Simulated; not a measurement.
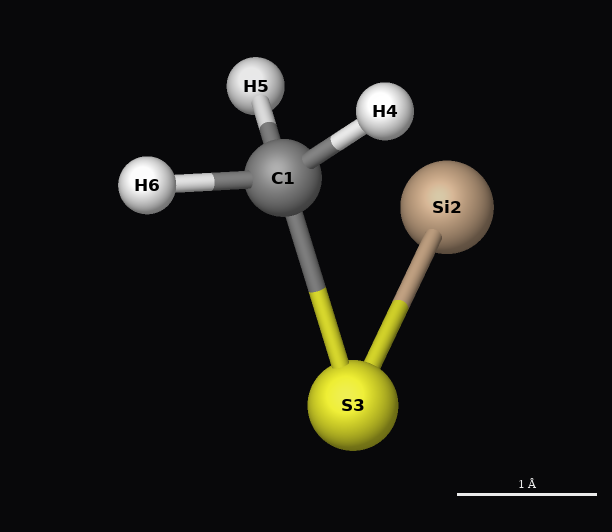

The view is orthographic, and the bar gives the scale. State: charge −1, singlet. The geometry was computed by an optimisation with PBE0-D4/def2-TZVPD. No frequency run is at hand to confirm it as a minimum.

Give an XYZ file in the frame of the picture: x to the right, y up, z towards the viewer, origin at the mean of the atomic positions.

```xyz
6
CH3SSi
C   -0.21   0.13   0.42
Si   0.98  -0.08  -1.78
S    0.30  -1.51  -0.12
H    0.53   0.61   1.06
H   -0.41   0.79  -0.48
H   -1.19   0.07   0.90
```

Time and hardware: the PBE0-D4/def2-TZVPD run behind this (6 atoms in its input) took 32 s (wall time) on 2 threads of Intel Xeon Platinum 8259CL. The host was shared with other jobs. The program was a development build.
